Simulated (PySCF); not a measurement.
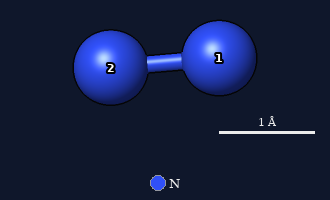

*The structure as given in the input (ball-and-stick view, seen at an oblique angle; atoms are numbered from 1 in the order of the input).*

## N₂: geometry relaxation

- system: N₂
- method: HF/def2-SVP, RHF, IEF-PCM solvent acetonitrile (PySCF 2.14.0)

The atoms were displaced at random from an optimised geometry. Figures and captions count atoms from 1; the log counts them from 0 in places.

## Input file (calc.py)
```python
# N#N
from pyscf import gto, scf, solvent
from pyscf.geomopt.geometric_solver import kernel as optimise

mol = gto.Mole()
mol.atom = [
    ('N', (0.488827, -0.084577, 0.221257)),
    ('N', (-0.504178, 0.147145, -0.303744)),
]
mol.verbose = 3
mol.basis = 'def2-svp'
mol.charge = 0
mol.max_memory = 1860
mol.build()

hf = scf.RHF(mol)
hf = hf.PCM()
hf.with_solvent.method = 'IEF-PCM'
hf.with_solvent.eps = 35.688
converged, mol_eq = optimise(hf, maxsteps=100)
print('converged:', converged)
print(mol_eq.tostring())

hf.reset(mol_eq)
mol = mol_eq
hf.kernel()
energy = hf.e_tot
print('E(%s) = %.9f' % ('HF', energy))
```

Launch command:
```bash
OMP_NUM_THREADS=1 python calc.py
```

## Log
```
#|     Arguments passed to driver run_optimizer():      |#
customengine              <pyscf.geomopt.geometric_solver.PySCFEngine object>
maxiter                   100
----------------------------------------------------------
Custom engine selected.
Bonds will be generated from interatomic distances less than 1.20 times sum of covalent radii
6 internal coordinates being used (instead of 6 Cartesians)
Internal coordinate system (atoms numbered from 1):
Distance 1-2
Translation-X 1-2
Translation-Y 1-2
Translation-Z 1-2
Rotation-A 1-2
Rotation-B 1-2
Rotation-C 1-2
<class 'geometric.internal.Distance'> : 1
<class 'geometric.internal.TranslationX'> : 1
<class 'geometric.internal.TranslationY'> : 1
<class 'geometric.internal.TranslationZ'> : 1
<class 'geometric.internal.RotationA'> : 1
<class 'geometric.internal.RotationB'> : 1
<class 'geometric.internal.RotationC'> : 1
> ===== Optimization Info: ====
> Job type: Energy minimization
> Maximum number of optimization cycles: 100
> Initial / maximum trust radius (Angstrom): 0.100 / 0.300
> Convergence Criteria:
> Will converge when all 5 criteria are reached:
>  |Delta-E| < 1.00e-06
>  RMS-Grad  < 3.00e-04
>  Max-Grad  < 4.50e-04
>  RMS-Disp  < 1.20e-03
>  Max-Disp  < 1.80e-03
> === End Optimization Info ===

Geometry optimization cycle 1
Cartesian coordinates (Angstrom)
 Atom        New coordinates             dX        dY        dZ
   N   0.488827  -0.084577   0.221257    0.000000  0.000000  0.000000
   N  -0.504178   0.147145  -0.303744    0.000000  0.000000  0.000000

WARN: Mole.unit (angstrom) is changed to Bohr

WARN: PCM is an experimental feature. It is still in testing.
Features and APIs may be changed in the future.

converged SCF energy = -108.837883631028
--------------- PCMRHF_Scanner (+PCM) gradients ---------------
         x                y                z
0 N     0.1956288062    -0.0456490940     0.1034357453
1 N    -0.1956288062     0.0456490940    -0.1034357453
----------------------------------------------
cycle 1: E = -108.837883631  dE = -108.838  norm(grad) = 0.319542
Step    0 : Gradient = 2.260e-01/2.260e-01 (rms/max) Energy = -108.8378836310
Hessian Eigenvalues: 5.00000e-02 5.00000e-02 5.00000e-02 ... 5.00000e-02 5.00000e-02 1.36764e+00

Geometry optimization cycle 2
Cartesian coordinates (Angstrom)
 Atom        New coordinates             dX        dY        dZ
   N   0.451033  -0.075795   0.201125   -0.037794  0.008782 -0.020132
   N  -0.466384   0.138363  -0.283612    0.037794 -0.008782  0.020132

WARN: PCM is an experimental feature. It is still in testing.
Features and APIs may be changed in the future.

converged SCF energy = -108.854218279538
--------------- PCMRHF_Scanner (+PCM) gradients ---------------
         x                y                z
0 N    -0.0488921253     0.0114112820    -0.0258284743
1 N     0.0488921253    -0.0114112820     0.0258284743
----------------------------------------------
cycle 2: E = -108.85421828  dE = -0.0163346  norm(grad) = 0.0798469
Step    1 : Displace = 4.371e-02/4.371e-02 (rms/max) Trust = 1.000e-01 (=) Grad = 5.646e-02/5.646e-02 (rms/max) E (change) = -108.8542182795 (-1.633e-02) Quality = 0.875
Hessian Eigenvalues: 5.00000e-02 5.00000e-02 5.00000e-02 ... 5.00000e-02 5.00000e-02 1.70939e+00

Geometry optimization cycle 3
Cartesian coordinates (Angstrom)
 Atom        New coordinates             dX        dY        dZ
   N   0.458636  -0.077539   0.205065    0.007603 -0.001744  0.003940
   N  -0.473987   0.140107  -0.287552   -0.007603  0.001744 -0.003940

WARN: PCM is an experimental feature. It is still in testing.
Features and APIs may be changed in the future.

converged SCF energy = -108.854893019767
--------------- PCMRHF_Scanner (+PCM) gradients ---------------
         x                y                z
0 N     0.0123261396    -0.0028769597     0.0065163717
1 N    -0.0123261396     0.0028769597    -0.0065163717
----------------------------------------------
cycle 3: E = -108.85489302  dE = -0.00067474  norm(grad) = 0.0201332
Step    2 : Displace = 8.739e-03/8.739e-03 (rms/max) Trust = 1.414e-01 (+) Grad = 1.424e-02/1.424e-02 (rms/max) E (change) = -108.8548930198 (-6.747e-04) Quality = 0.724
Hessian Eigenvalues: 4.99999e-02 5.00000e-02 5.00000e-02 ... 5.00000e-02 5.00000e-02 2.14041e+00

Geometry optimization cycle 4
Cartesian coordinates (Angstrom)
 Atom        New coordinates             dX        dY        dZ
   N   0.457152  -0.077184   0.204184   -0.001484  0.000355 -0.000881
   N  -0.472503   0.139752  -0.286671    0.001484 -0.000355  0.000881

WARN: PCM is an experimental feature. It is still in testing.
Features and APIs may be changed in the future.

converged SCF energy = -108.854942715298
--------------- PCMRHF_Scanner (+PCM) gradients ---------------
         x                y                z
0 N     0.0005635606    -0.0001323813     0.0003027613
1 N    -0.0005635606     0.0001323813    -0.0003027613
----------------------------------------------
cycle 4: E = -108.854942715  dE = -4.96955e-05  norm(grad) = 0.000923894
Step    3 : Displace = 1.760e-03/1.760e-03 (rms/max) Trust = 1.414e-01 (=) Grad = 6.533e-04/6.533e-04 (rms/max) E (change) = -108.8549427153 (-4.970e-05) Quality = 1.050
Hessian Eigenvalues: 4.99983e-02 5.00000e-02 5.00000e-02 ... 5.00000e-02 5.00000e-02 2.04224e+00

Geometry optimization cycle 5
Cartesian coordinates (Angstrom)
 Atom        New coordinates             dX        dY        dZ
   N   0.457126  -0.077159   0.204059   -0.000026  0.000025 -0.000125
   N  -0.472477   0.139727  -0.286546    0.000026 -0.000025  0.000125

WARN: PCM is an experimental feature. It is still in testing.
Features and APIs may be changed in the future.

converged SCF energy = -108.854942820648
--------------- PCMRHF_Scanner (+PCM) gradients ---------------
         x                y                z
0 N    -0.0000089847     0.0000014094    -0.0000001238
1 N     0.0000089847    -0.0000014094     0.0000001238
----------------------------------------------
cycle 5: E = -108.854942821  dE = -1.0535e-07  norm(grad) = 1.28629e-05
```

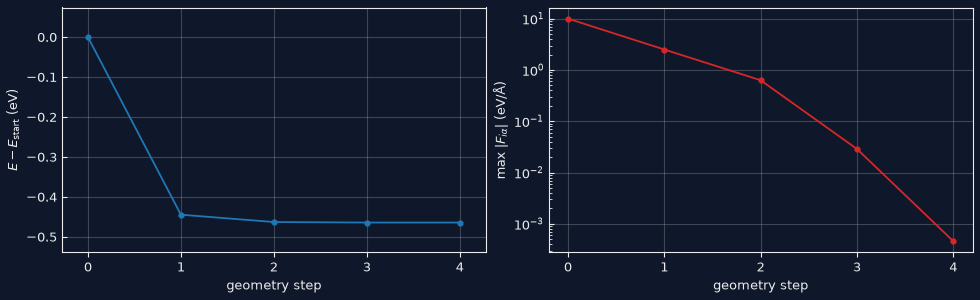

*Progress of the relaxation, step by step (steps are counted from 0).*

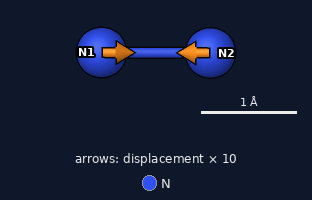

*The starting structure with the displacements as orange arrows, magnified 10 times (ball-and-stick view, seen at a tilt). The two geometries are laid on each other by the best rigid fit.*

The largest moves after the best rigid fit, 0.037 Å, are those of N1 and N2. Among the contacts that change: N1–N2 1.147 → 1.073 Å. The energy falls by 0.464 eV in 4 geometry steps. Largest force component: 10 eV/Å at the start, 0.00046 eV/Å at the end. (Atoms are counted from 1 in the order of the input.)

```
Step    4 : Displace = 8.466e-05/8.466e-05 (rms/max) Trust = 2.000e-01 (+) Grad = 9.095e-06/9.095e-06 (rms/max) E (change) = -108.8549428206 (-1.054e-07) Quality = 1.000
Hessian Eigenvalues: 4.99983e-02 5.00000e-02 5.00000e-02 ... 5.00000e-02 5.00000e-02 2.04224e+00
Converged! =D

converged: True
N           0.45712599       -0.07715921        0.20405921
N          -0.47247699        0.13972721       -0.28654621

WARN: PCM is an experimental feature. It is still in testing.
Features and APIs may be changed in the future.

converged SCF energy = -108.854942820659
E(HF) = -108.854942821
```

## Trajectory as extended XYZ (Å, eV, eV/Å), 5 frames, from step=0 to step=4
```
2
Properties=species:S:1:pos:R:3:forces:R:3 step=0 energy=-2961.62969
N     0.4888   -0.0846    0.2213  -10.0596   2.3474  -5.3189
N    -0.5042    0.1471   -0.3037   10.0596  -2.3474   5.3189
2
Properties=species:S:1:pos:R:3:forces:R:3 step=1 energy=-2962.07418
N     0.4510   -0.0758    0.2011    2.5141  -0.5868   1.3282
N    -0.4664    0.1384   -0.2836   -2.5141   0.5868  -1.3282
2
Properties=species:S:1:pos:R:3:forces:R:3 step=2 energy=-2962.09254
N     0.4586   -0.0775    0.2051   -0.6338   0.1479  -0.3351
N    -0.4740    0.1401   -0.2876    0.6338  -0.1479   0.3351
2
Properties=species:S:1:pos:R:3:forces:R:3 step=3 energy=-2962.09389
N     0.4572   -0.0772    0.2042   -0.0290   0.0068  -0.0156
N    -0.4725    0.1398   -0.2867    0.0290  -0.0068   0.0156
2
Properties=species:S:1:pos:R:3:forces:R:3 step=4 energy=-2962.09389
N     0.4571   -0.0772    0.2041    0.0005  -0.0001   0.0000
N    -0.4725    0.1397   -0.2865   -0.0005   0.0001   0.0000
```

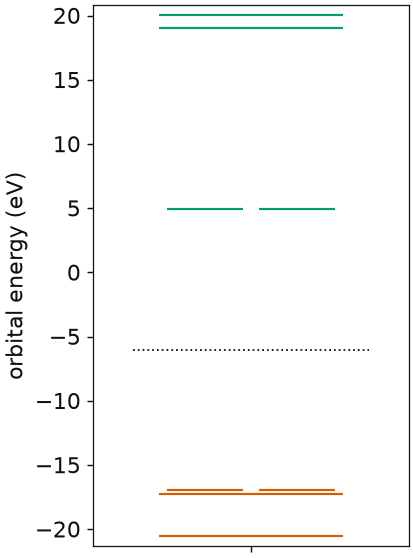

*Orbital energies near the frontier; the dotted line parts filled from empty levels, and levels within 0.02 eV of each other stand side by side.*

Highest filled −16.99 eV, lowest empty 4.97 eV, 21.96 eV apart.

## Key numbers

```json
{"quantity": "outcome", "value": "converged"}
{"quantity": "total energy", "value": "−108.854943 hartree"}
{"quantity": "solvation energy", "value": "−0.000748 hartree"}
{"quantity": "basis functions", "value": "28"}
{"quantity": "HOMO", "value": "−16.99 eV"}
{"quantity": "LUMO", "value": "4.97 eV"}
{"quantity": "dipole moment", "value": "0.00 D"}
{"quantity": "hardware", "value": "1 thread of Intel Xeon @ 2.50GHz (Skylake/Cascade Lake), 189 GiB of memory available, shared host"}
{"quantity": "wall time", "value": "12 s"}
{"quantity": "peak memory", "value": "0.18 GiB"}
```
